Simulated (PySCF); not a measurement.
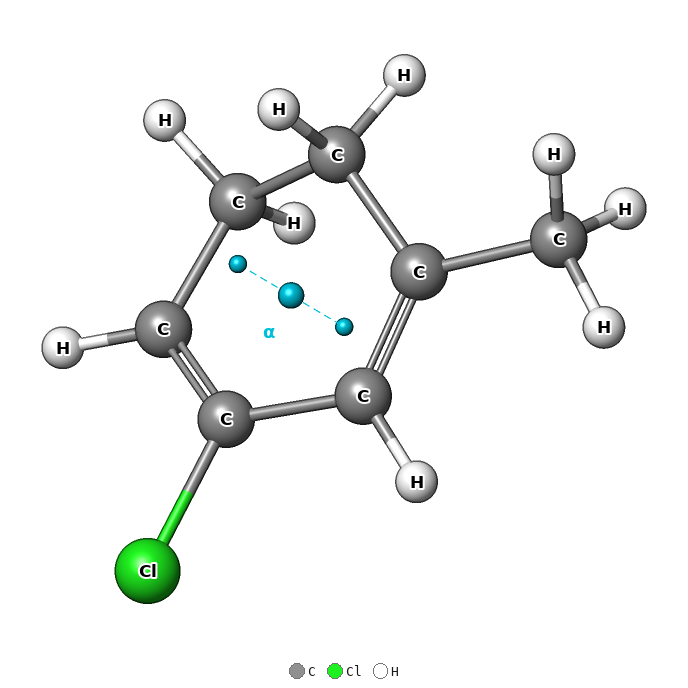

The small points mark where nucleus-independent chemical shifts (NICS) were computed: at the centre of each lettered ring and 1 Å above and below it. The computed structure is the end point of a GFN2-xTB optimisation. No frequency run is at hand to confirm it as a minimum. Level of theory: GIAO PBE0/pcSseg-1 NMR shielding, non-relativistic, gas phase (PySCF 2.14.0).

Give NICS(0), NICS(1) and the out-of-plane component NICS(1)zz for each ring (means of the two sides).

```
ring  members  NICS(0)  NICS(1)  NICS(1)zz
   α       C6      0.6     −1.6        3.2
```

Values in ppm.

> What do the values say about the ring currents?

Ring α: weak, as in a non-aromatic ring. NICS is one index among several.

Time and hardware: the PBE0/pcSseg-1 NMR shielding run behind this (17 atoms in its input) took 36 s (wall time) on one thread of Arm Neoverse V1, with a peak memory of 0.84 GiB. The host was shared with other jobs, which can slow a run.
